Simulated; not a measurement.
# Molecular dynamics, with input and output: AlNH2Cl2 (part 1 of 4)

- system: AlNH2Cl2
- method: RKS r2SCAN-D4/6-31G

It belongs to a series of runs on one base structure; here: dynamics from the start.

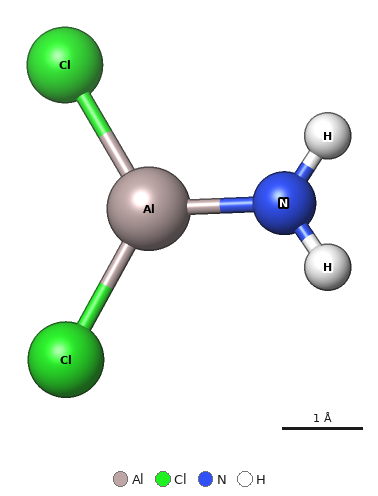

Figure 1. The input geometry (ball-and-stick view, seen at a tilt). Sticks mark near contacts. Bond lengths as drawn: Al–Cl 2.18 Å, Al–N 1.77 Å and H–N 1.01 Å.

The input
```yaml
crystal:
  periodic: [false, false, false]
  atoms:
    - { symbol: Al, position_ang: [0.048763, -0.001441, -0.026703] }
    - { symbol: Cl, position_ang: [0.013247, -0.495356, 2.091222] }
    - { symbol: "N", position_ang: [1.578251, -0.000525, -0.911248] }
    - { symbol: H, position_ang: [2.4739, -0.219732, -0.493985] }
    - { symbol: H, position_ang: [1.660682, 0.22065, -1.895552] }
    - { symbol: Cl, position_ang: [-1.799942, 0.496404, -1.058734] }
basis:
  gaussian: { orbitals: "6-31G" }
hamiltonian:
  xc: r2scan
  dispersion: d4
md:
  timestep: 0.5
  n_steps: 250
  ensemble: nve
  temperature: 200.0
  initial_velocities: maxwell_boltzmann
  seed: 265835
```

Hardware: 1 thread of Arm Neoverse V1, 24 GiB of memory available, shared host.

Command:
```bash
dft run input.yaml --threads 1 --pin off --max-ram 2048MiB --backend cpu --events-out ev --progress --plain --runs-dir out
```

The program's output
```
Engine: dft, aarch64-unknown-linux-gnu
Functional definition: r2SCAN
  parameter k0 = 0.174
  parameter k1 = 0.065
  parameter a1 = 4.9479
  exchange = r2scan_x(k0 = k0, k1 = k1, a1 = a1)
  correlation = r2scan_c
652 factors; integrals over basis functions are off by at most 1.6e-4 eV
mean field evaluation 1: about -33155.3522 eV, gradient 6.0e1 eV
mean field evaluation 2: about -33123.3898 eV, gradient 1.1e2 eV
mean field evaluation 4: about -33163.0156 eV, gradient 8.4e0 eV
mean field evaluation 8: about -33163.2528 eV, gradient 3.3e-2 eV
mean field -33163.25278944 eV, -1218.7270611519 hartree, gradient 7.8e-6 eV, S^2 0.000000; 0 other end points of the search recorded, 0 dependent functions left out
the calculation of the forces begins
reference -33163.25280136 eV, -1218.7270615900 hartree; 28, 28 occupied and 24, 24 virtual orbitals, 652 factors
md step     0: t =     0.00 fs  T =   200.0 K  F+E_penalty+E_count = -33163.28630797 eV  E_kin = 0.103408 eV  conserved = -33163.18289997 eV  (23 SCF iters)
these checks for a lower state are left out or cut short: starts, cluster_reference, orbital_swaps, neighbouring_geometries, increment
652 factors; integrals over basis functions are off by at most 1.6e-4 eV
mean field evaluation 16: about -33163.2535 eV, gradient 1.1e-3 eV
mean field -33163.25084863 eV, -1218.7269898283 hartree, gradient 8.9e-5 eV, S^2 0.000000; 0 other end points of the search recorded, 0 dependent functions left out
the calculation of the forces begins
reference -33163.25086055 eV, -1218.7269902664 hartree; 28, 28 occupied and 24, 24 virtual orbitals, 652 factors
md step     1: t =     0.50 fs  T =   196.3 K  F+E_penalty+E_count = -33163.28436676 eV  E_kin = 0.101504 eV  conserved = -33163.18286235 eV  (24 SCF iters)
[... from here on the SCF iterations and repeated set-up lines of each step are left out, up to the last step ...]
md step     2: t =     1.00 fs  T =   186.6 K  F+E_penalty+E_count = -33163.27920007 eV  E_kin = 0.096473 eV  conserved = -33163.18272752 eV  (24 SCF iters)
md step     3: t =     1.50 fs  T =   174.8 K  F+E_penalty+E_count = -33163.27294488 eV  E_kin = 0.090388 eV  conserved = -33163.18255735 eV  (24 SCF iters)
md step     4: t =     2.00 fs  T =   165.9 K  F+E_penalty+E_count = -33163.26824407 eV  E_kin = 0.085800 eV  conserved = -33163.18244434 eV  (24 SCF iters)
md step     5: t =     2.50 fs  T =   163.2 K  F+E_penalty+E_count = -33163.26682895 eV  E_kin = 0.084372 eV  conserved = -33163.18245651 eV  (25 SCF iters)
md step     6: t =     3.00 fs  T =   166.2 K  F+E_penalty+E_count = -33163.26851743 eV  E_kin = 0.085933 eV  conserved = -33163.18258425 eV  (24 SCF iters)
md step     7: t =     3.50 fs  T =   171.4 K  F+E_penalty+E_count = -33163.27134773 eV  E_kin = 0.088598 eV  conserved = -33163.18275018 eV  (25 SCF iters)
md step     8: t =     4.00 fs  T =   173.8 K  F+E_penalty+E_count = -33163.27273861 eV  E_kin = 0.089875 eV  conserved = -33163.18286375 eV  (27 SCF iters)
md step     9: t =     4.50 fs  T =   170.2 K  F+E_penalty+E_count = -33163.27087320 eV  E_kin = 0.087998 eV  conserved = -33163.18287512 eV  (27 SCF iters)
md step    10: t =     5.00 fs  T =   160.0 K  F+E_penalty+E_count = -33163.26549284 eV  E_kin = 0.082701 eV  conserved = -33163.18279145 eV  (27 SCF iters)
md step    11: t =     5.50 fs  T =   145.4 K  F+E_penalty+E_count = -33163.25782777 eV  E_kin = 0.075170 eV  conserved = -33163.18265824 eV  (28 SCF iters)
md step    12: t =     6.00 fs  T =   130.3 K  F+E_penalty+E_count = -33163.24991585 eV  E_kin = 0.067385 eV  conserved = -33163.18253086 eV  (27 SCF iters)
md step    13: t =     6.50 fs  T =   118.5 K  F+E_penalty+E_count = -33163.24373823 eV  E_kin = 0.061285 eV  conserved = -33163.18245331 eV  (22 SCF iters)
md step    14: t =     7.00 fs  T =   112.3 K  F+E_penalty+E_count = -33163.24050972 eV  E_kin = 0.058060 eV  conserved = -33163.18244934 eV  (21 SCF iters)
md step    15: t =     7.50 fs  T =   111.7 K  F+E_penalty+E_count = -33163.24029186 eV  E_kin = 0.057773 eV  conserved = -33163.18251931 eV  (21 SCF iters)
md step    16: t =     8.00 fs  T =   114.8 K  F+E_penalty+E_count = -33163.24198693 eV  E_kin = 0.059347 eV  conserved = -33163.18264033 eV  (29 SCF iters)
md step    17: t =     8.50 fs  T =   117.9 K  F+E_penalty+E_count = -33163.24371142 eV  E_kin = 0.060942 eV  conserved = -33163.18276904 eV  (28 SCF iters)
md step    18: t =     9.00 fs  T =   117.3 K  F+E_penalty+E_count = -33163.24349279 eV  E_kin = 0.060642 eV  conserved = -33163.18285084 eV  (24 SCF iters)
md step    19: t =     9.50 fs  T =   110.8 K  F+E_penalty+E_count = -33163.24012489 eV  E_kin = 0.057285 eV  conserved = -33163.18283982 eV  (27 SCF iters)
md step    20: t =    10.00 fs  T =    98.9 K  F+E_penalty+E_count = -33163.23385819 eV  E_kin = 0.051130 eV  conserved = -33163.18272791 eV  (27 SCF iters)
md step    21: t =    10.50 fs  T =    85.0 K  F+E_penalty+E_count = -33163.22649570 eV  E_kin = 0.043936 eV  conserved = -33163.18256010 eV  (27 SCF iters)
md step    22: t =    11.00 fs  T =    73.9 K  F+E_penalty+E_count = -33163.22064952 eV  E_kin = 0.038223 eV  conserved = -33163.18242613 eV  (21 SCF iters)
md step    23: t =    11.50 fs  T =    69.6 K  F+E_penalty+E_count = -33163.21838013 eV  E_kin = 0.035976 eV  conserved = -33163.18240459 eV  (20 SCF iters)
md step    24: t =    12.00 fs  T =    72.5 K  F+E_penalty+E_count = -33163.22001719 eV  E_kin = 0.037509 eV  conserved = -33163.18250837 eV  (21 SCF iters)
md step    25: t =    12.50 fs  T =    79.9 K  F+E_penalty+E_count = -33163.22396820 eV  E_kin = 0.041293 eV  conserved = -33163.18267511 eV  (22 SCF iters)
md step    26: t =    13.00 fs  T =    86.7 K  F+E_penalty+E_count = -33163.22765448 eV  E_kin = 0.044842 eV  conserved = -33163.18281206 eV  (28 SCF iters)
md step    27: t =    13.50 fs  T =    89.1 K  F+E_penalty+E_count = -33163.22891547 eV  E_kin = 0.046060 eV  conserved = -33163.18285578 eV  (28 SCF iters)
md step    28: t =    14.00 fs  T =    85.5 K  F+E_penalty+E_count = -33163.22700415 eV  E_kin = 0.044205 eV  conserved = -33163.18279870 eV  (28 SCF iters)
md step    29: t =    14.50 fs  T =    77.5 K  F+E_penalty+E_count = -33163.22274231 eV  E_kin = 0.040064 eV  conserved = -33163.18267815 eV  (28 SCF iters)
md step    30: t =    15.00 fs  T =    68.5 K  F+E_penalty+E_count = -33163.21796999 eV  E_kin = 0.035421 eV  conserved = -33163.18254868 eV  (22 SCF iters)
md step    31: t =    15.50 fs  T =    62.4 K  F+E_penalty+E_count = -33163.21469994 eV  E_kin = 0.032241 eV  conserved = -33163.18245845 eV  (21 SCF iters)
md step    32: t =    16.00 fs  T =    61.7 K  F+E_penalty+E_count = -33163.21434971 eV  E_kin = 0.031913 eV  conserved = -33163.18243663 eV  (21 SCF iters)
md step    33: t =    16.50 fs  T =    67.3 K  F+E_penalty+E_count = -33163.21726321 eV  E_kin = 0.034773 eV  conserved = -33163.18249010 eV  (21 SCF iters)
md step    34: t =    17.00 fs  T =    77.4 K  F+E_penalty+E_count = -33163.22259907 eV  E_kin = 0.039997 eV  conserved = -33163.18260243 eV  (22 SCF iters)
md step    35: t =    17.50 fs  T =    88.7 K  F+E_penalty+E_count = -33163.22859922 eV  E_kin = 0.045863 eV  conserved = -33163.18273578 eV  (27 SCF iters)
md step    36: t =    18.00 fs  T =    97.4 K  F+E_penalty+E_count = -33163.23319972 eV  E_kin = 0.050362 eV  conserved = -33163.18283784 eV  (27 SCF iters)
md step    37: t =    18.50 fs  T =   100.6 K  F+E_penalty+E_count = -33163.23485641 eV  E_kin = 0.051998 eV  conserved = -33163.18285877 eV  (27 SCF iters)
md step    38: t =    19.00 fs  T =    97.7 K  F+E_penalty+E_count = -33163.23330574 eV  E_kin = 0.050528 eV  conserved = -33163.18277752 eV  (24 SCF iters)
md step    39: t =    19.50 fs  T =    91.3 K  F+E_penalty+E_count = -33163.22985413 eV  E_kin = 0.047229 eV  conserved = -33163.18262544 eV  (27 SCF iters)
md step    40: t =    20.00 fs  T =    85.8 K  F+E_penalty+E_count = -33163.22686546 eV  E_kin = 0.044383 eV  conserved = -33163.18248204 eV  (27 SCF iters)
md step    41: t =    20.50 fs  T =    85.3 K  F+E_penalty+E_count = -33163.22653976 eV  E_kin = 0.044108 eV  conserved = -33163.18243183 eV  (21 SCF iters)
md step    42: t =    21.00 fs  T =    91.2 K  F+E_penalty+E_count = -33163.22964272 eV  E_kin = 0.047136 eV  conserved = -33163.18250623 eV  (21 SCF iters)
md step    43: t =    21.50 fs  T =   101.3 K  F+E_penalty+E_count = -33163.23503750 eV  E_kin = 0.052377 eV  conserved = -33163.18266056 eV  (22 SCF iters)
md step    44: t =    22.00 fs  T =   111.3 K  F+E_penalty+E_count = -33163.24035342 eV  E_kin = 0.057547 eV  conserved = -33163.18280691 eV  (28 SCF iters)
md step    45: t =    22.50 fs  T =   116.9 K  F+E_penalty+E_count = -33163.24330720 eV  E_kin = 0.060433 eV  conserved = -33163.18287392 eV  (28 SCF iters)
md step    46: t =    23.00 fs  T =   116.0 K  F+E_penalty+E_count = -33163.24280880 eV  E_kin = 0.059967 eV  conserved = -33163.18284157 eV  (28 SCF iters)
md step    47: t =    23.50 fs  T =   109.4 K  F+E_penalty+E_count = -33163.23930445 eV  E_kin = 0.056567 eV  conserved = -33163.18273756 eV  (28 SCF iters)
md step    48: t =    24.00 fs  T =   100.1 K  F+E_penalty+E_count = -33163.23437996 eV  E_kin = 0.051768 eV  conserved = -33163.18261178 eV  (27 SCF iters)
md step    49: t =    24.50 fs  T =    91.8 K  F+E_penalty+E_count = -33163.22999319 eV  E_kin = 0.047481 eV  conserved = -33163.18251217 eV  (22 SCF iters)
md step    50: t =    25.00 fs  T =    87.5 K  F+E_penalty+E_count = -33163.22771351 eV  E_kin = 0.045243 eV  conserved = -33163.18247098 eV  (21 SCF iters)
md step    51: t =    25.50 fs  T =    88.4 K  F+E_penalty+E_count = -33163.22819769 eV  E_kin = 0.045698 eV  conserved = -33163.18250015 eV  (21 SCF iters)
md step    52: t =    26.00 fs  T =    93.6 K  F+E_penalty+E_count = -33163.23099382 eV  E_kin = 0.048403 eV  conserved = -33163.18259036 eV  (21 SCF iters)
md step    53: t =    26.50 fs  T =   100.5 K  F+E_penalty+E_count = -33163.23469513 eV  E_kin = 0.051984 eV  conserved = -33163.18271156 eV  (27 SCF iters)
md step    54: t =    27.00 fs  T =   105.6 K  F+E_penalty+E_count = -33163.23742761 eV  E_kin = 0.054610 eV  conserved = -33163.18281749 eV  (27 SCF iters)
md step    55: t =    27.50 fs  T =   105.8 K  F+E_penalty+E_count = -33163.23758605 eV  E_kin = 0.054728 eV  conserved = -33163.18285837 eV  (27 SCF iters)
md step    56: t =    28.00 fs  T =   100.2 K  F+E_penalty+E_count = -33163.23460094 eV  E_kin = 0.051797 eV  conserved = -33163.18280430 eV  (27 SCF iters)
md step    57: t =    28.50 fs  T =    90.3 K  F+E_penalty+E_count = -33163.22937212 eV  E_kin = 0.046702 eV  conserved = -33163.18266992 eV  (27 SCF iters)
md step    58: t =    29.00 fs  T =    80.2 K  F+E_penalty+E_count = -33163.22400771 eV  E_kin = 0.041488 eV  conserved = -33163.18252019 eV  (24 SCF iters)
md step    59: t =    29.50 fs  T =    74.2 K  F+E_penalty+E_count = -33163.22081675 eV  E_kin = 0.038378 eV  conserved = -33163.18243868 eV  (23 SCF iters)
md step    60: t =    30.00 fs  T =    74.6 K  F+E_penalty+E_count = -33163.22104327 eV  E_kin = 0.038570 eV  conserved = -33163.18247313 eV  (22 SCF iters)
md step    61: t =    30.50 fs  T =    80.4 K  F+E_penalty+E_count = -33163.22415241 eV  E_kin = 0.041552 eV  conserved = -33163.18260061 eV  (22 SCF iters)
md step    62: t =    31.00 fs  T =    87.9 K  F+E_penalty+E_count = -33163.22817206 eV  E_kin = 0.045427 eV  conserved = -33163.18274549 eV  (25 SCF iters)
md step    63: t =    31.50 fs  T =    92.8 K  F+E_penalty+E_count = -33163.23083169 eV  E_kin = 0.047999 eV  conserved = -33163.18283237 eV  (25 SCF iters)
md step    64: t =    32.00 fs  T =    92.6 K  F+E_penalty+E_count = -33163.23072118 eV  E_kin = 0.047893 eV  conserved = -33163.18282830 eV  (25 SCF iters)
md step    65: t =    32.50 fs  T =    87.2 K  F+E_penalty+E_count = -33163.22782969 eV  E_kin = 0.045081 eV  conserved = -33163.18274821 eV  (25 SCF iters)
md step    66: t =    33.00 fs  T =    78.7 K  F+E_penalty+E_count = -33163.22334945 eV  E_kin = 0.040715 eV  conserved = -33163.18263454 eV  (24 SCF iters)
md step    67: t =    33.50 fs  T =    70.6 K  F+E_penalty+E_count = -33163.21903255 eV  E_kin = 0.036500 eV  conserved = -33163.18253299 eV  (22 SCF iters)
md step    68: t =    34.00 fs  T =    65.7 K  F+E_penalty+E_count = -33163.21647035 eV  E_kin = 0.033993 eV  conserved = -33163.18247731 eV  (21 SCF iters)
md step    69: t =    34.50 fs  T =    65.9 K  F+E_penalty+E_count = -33163.21654472 eV  E_kin = 0.034061 eV  conserved = -33163.18248394 eV  (21 SCF iters)
md step    70: t =    35.00 fs  T =    70.8 K  F+E_penalty+E_count = -33163.21915781 eV  E_kin = 0.036607 eV  conserved = -33163.18255042 eV  (22 SCF iters)
md step    71: t =    35.50 fs  T =    78.6 K  F+E_penalty+E_count = -33163.22327391 eV  E_kin = 0.040619 eV  conserved = -33163.18265491 eV  (22 SCF iters)
md step    72: t =    36.00 fs  T =    86.1 K  F+E_penalty+E_count = -33163.22727507 eV  E_kin = 0.044516 eV  conserved = -33163.18275870 eV  (24 SCF iters)
md step    73: t =    36.50 fs  T =    90.4 K  F+E_penalty+E_count = -33163.22957898 eV  E_kin = 0.046763 eV  conserved = -33163.18281549 eV  (24 SCF iters)
md step    74: t =    37.00 fs  T =    90.1 K  F+E_penalty+E_count = -33163.22935566 eV  E_kin = 0.046564 eV  conserved = -33163.18279123 eV  (24 SCF iters)
md step    75: t =    37.50 fs  T =    85.8 K  F+E_penalty+E_count = -33163.22703181 eV  E_kin = 0.044344 eV  conserved = -33163.18268804 eV  (24 SCF iters)
md step    76: t =    38.00 fs  T =    80.6 K  F+E_penalty+E_count = -33163.22422744 eV  E_kin = 0.041673 eV  conserved = -33163.18255480 eV  (24 SCF iters)
md step    77: t =    38.50 fs  T =    78.4 K  F+E_penalty+E_count = -33163.22298936 eV  E_kin = 0.040522 eV  conserved = -33163.18246706 eV  (22 SCF iters)
md step    78: t =    39.00 fs  T =    81.6 K  F+E_penalty+E_count = -33163.22465347 eV  E_kin = 0.042175 eV  conserved = -33163.18247824 eV  (22 SCF iters)
md step    79: t =    39.50 fs  T =    89.9 K  F+E_penalty+E_count = -33163.22905015 eV  E_kin = 0.046469 eV  conserved = -33163.18258103 eV  (24 SCF iters)
md step    80: t =    40.00 fs  T =   100.4 K  F+E_penalty+E_count = -33163.23461214 eV  E_kin = 0.051898 eV  conserved = -33163.18271419 eV  (28 SCF iters)
md step    81: t =    40.50 fs  T =   109.2 K  F+E_penalty+E_count = -33163.23929127 eV  E_kin = 0.056484 eV  conserved = -33163.18280749 eV  (28 SCF iters)
md step    82: t =    41.00 fs  T =   113.7 K  F+E_penalty+E_count = -33163.24162925 eV  E_kin = 0.058806 eV  conserved = -33163.18282365 eV  (28 SCF iters)
md step    83: t =    41.50 fs  T =   113.3 K  F+E_penalty+E_count = -33163.24134745 eV  E_kin = 0.058578 eV  conserved = -33163.18276941 eV  (28 SCF iters)
md step    84: t =    42.00 fs  T =   109.5 K  F+E_penalty+E_count = -33163.23927121 eV  E_kin = 0.056594 eV  conserved = -33163.18267745 eV  (28 SCF iters)
md step    85: t =    42.50 fs  T =   104.9 K  F+E_penalty+E_count = -33163.23682628 eV  E_kin = 0.054238 eV  conserved = -33163.18258814 eV  (28 SCF iters)
md step    86: t =    43.00 fs  T =   102.3 K  F+E_penalty+E_count = -33163.23542562 eV  E_kin = 0.052895 eV  conserved = -33163.18253046 eV  (28 SCF iters)
md step    87: t =    43.50 fs  T =   103.4 K  F+E_penalty+E_count = -33163.23598640 eV  E_kin = 0.053465 eV  conserved = -33163.18252129 eV  (21 SCF iters)
md step    88: t =    44.00 fs  T =   108.5 K  F+E_penalty+E_count = -33163.23865013 eV  E_kin = 0.056087 eV  conserved = -33163.18256338 eV  (21 SCF iters)
md step    89: t =    44.50 fs  T =   116.2 K  F+E_penalty+E_count = -33163.24273878 eV  E_kin = 0.060095 eV  conserved = -33163.18264422 eV  (27 SCF iters)
md step    90: t =    45.00 fs  T =   124.2 K  F+E_penalty+E_count = -33163.24696280 eV  E_kin = 0.064227 eV  conserved = -33163.18273585 eV  (27 SCF iters)
md step    91: t =    45.50 fs  T =   129.7 K  F+E_penalty+E_count = -33163.24987292 eV  E_kin = 0.067073 eV  conserved = -33163.18279996 eV  (27 SCF iters)
md step    92: t =    46.00 fs  T =   130.9 K  F+E_penalty+E_count = -33163.25046096 eV  E_kin = 0.067659 eV  conserved = -33163.18280239 eV  (27 SCF iters)
md step    93: t =    46.50 fs  T =   127.5 K  F+E_penalty+E_count = -33163.24867841 eV  E_kin = 0.065944 eV  conserved = -33163.18273397 eV  (28 SCF iters)
md step    94: t =    47.00 fs  T =   121.7 K  F+E_penalty+E_count = -33163.24555976 eV  E_kin = 0.062935 eV  conserved = -33163.18262449 eV  (27 SCF iters)
md step    95: t =    47.50 fs  T =   116.5 K  F+E_penalty+E_count = -33163.24275713 eV  E_kin = 0.060224 eV  conserved = -33163.18253310 eV  (27 SCF iters)
md step    96: t =    48.00 fs  T =   114.4 K  F+E_penalty+E_count = -33163.24164829 eV  E_kin = 0.059136 eV  conserved = -33163.18251252 eV  (27 SCF iters)
md step    97: t =    48.50 fs  T =   116.0 K  F+E_penalty+E_count = -33163.24255232 eV  E_kin = 0.059980 eV  conserved = -33163.18257188 eV  (24 SCF iters)
md step    98: t =    49.00 fs  T =   119.8 K  F+E_penalty+E_count = -33163.24459174 eV  E_kin = 0.061920 eV  conserved = -33163.18267141 eV  (27 SCF iters)
md step    99: t =    49.50 fs  T =   122.9 K  F+E_penalty+E_count = -33163.24627743 eV  E_kin = 0.063524 eV  conserved = -33163.18275376 eV  (27 SCF iters)
md step   100: t =    50.00 fs  T =   123.0 K  F+E_penalty+E_count = -33163.24636653 eV  E_kin = 0.063585 eV  conserved = -33163.18278161 eV  (27 SCF iters)
md step   101: t =    50.50 fs  T =   119.3 K  F+E_penalty+E_count = -33163.24443721 eV  E_kin = 0.061684 eV  conserved = -33163.18275284 eV  (27 SCF iters)
md step   102: t =    51.00 fs  T =   112.7 K  F+E_penalty+E_count = -33163.24094400 eV  E_kin = 0.058255 eV  conserved = -33163.18268934 eV  (27 SCF iters)
md step   103: t =    51.50 fs  T =   105.0 K  F+E_penalty+E_count = -33163.23689275 eV  E_kin = 0.054273 eV  conserved = -33163.18261939 eV  (27 SCF iters)
md step   104: t =    52.00 fs  T =    98.3 K  F+E_penalty+E_count = -33163.23339734 eV  E_kin = 0.050831 eV  conserved = -33163.18256668 eV  (28 SCF iters)
md step   105: t =    52.50 fs  T =    94.3 K  F+E_penalty+E_count = -33163.23129630 eV  E_kin = 0.048749 eV  conserved = -33163.18254689 eV  (21 SCF iters)
md step   106: t =    53.00 fs  T =    93.5 K  F+E_penalty+E_count = -33163.23089449 eV  E_kin = 0.048327 eV  conserved = -33163.18256745 eV  (21 SCF iters)
md step   107: t =    53.50 fs  T =    95.2 K  F+E_penalty+E_count = -33163.23185116 eV  E_kin = 0.049227 eV  conserved = -33163.18262444 eV  (28 SCF iters)
md step   108: t =    54.00 fs  T =    97.8 K  F+E_penalty+E_count = -33163.23325282 eV  E_kin = 0.050553 eV  conserved = -33163.18270028 eV  (27 SCF iters)
md step   109: t =    54.50 fs  T =    98.9 K  F+E_penalty+E_count = -33163.23390299 eV  E_kin = 0.051138 eV  conserved = -33163.18276521 eV  (27 SCF iters)
md step   110: t =    55.00 fs  T =    96.7 K  F+E_penalty+E_count = -33163.23279402 eV  E_kin = 0.050007 eV  conserved = -33163.18278712 eV  (27 SCF iters)
md step   111: t =    55.50 fs  T =    90.6 K  F+E_penalty+E_count = -33163.22959878 eV  E_kin = 0.046850 eV  conserved = -33163.18274914 eV  (27 SCF iters)
md step   112: t =    56.00 fs  T =    81.7 K  F+E_penalty+E_count = -33163.22491313 eV  E_kin = 0.042249 eV  conserved = -33163.18266451 eV  (27 SCF iters)
md step   113: t =    56.50 fs  T =    72.4 K  F+E_penalty+E_count = -33163.22002930 eV  E_kin = 0.037451 eV  conserved = -33163.18257859 eV  (27 SCF iters)
md step   114: t =    57.00 fs  T =    65.2 K  F+E_penalty+E_count = -33163.21626601 eV  E_kin = 0.033728 eV  conserved = -33163.18253810 eV  (28 SCF iters)
md step   115: t =    57.50 fs  T =    61.3 K  F+E_penalty+E_count = -33163.21425666 eV  E_kin = 0.031695 eV  conserved = -33163.18256158 eV  (22 SCF iters)
md step   116: t =    58.00 fs  T =    60.0 K  F+E_penalty+E_count = -33163.21366836 eV  E_kin = 0.031043 eV  conserved = -33163.18262582 eV  (24 SCF iters)
md step   117: t =    58.50 fs  T =    59.7 K  F+E_penalty+E_count = -33163.21353210 eV  E_kin = 0.030844 eV  conserved = -33163.18268790 eV  (28 SCF iters)
md step   118: t =    59.00 fs  T =    58.3 K  F+E_penalty+E_count = -33163.21288209 eV  E_kin = 0.030165 eV  conserved = -33163.18271661 eV  (28 SCF iters)
md step   119: t =    59.50 fs  T =    55.2 K  F+E_penalty+E_count = -33163.21123942 eV  E_kin = 0.028532 eV  conserved = -33163.18270709 eV  (28 SCF iters)
```

Timing: the r2SCAN-D4/6-31G dynamics run behind this (6 atoms in its input) took 18 min of wall time on one thread of Arm Neoverse V1. The machine was shared, so the time is rough. The program was a development build.
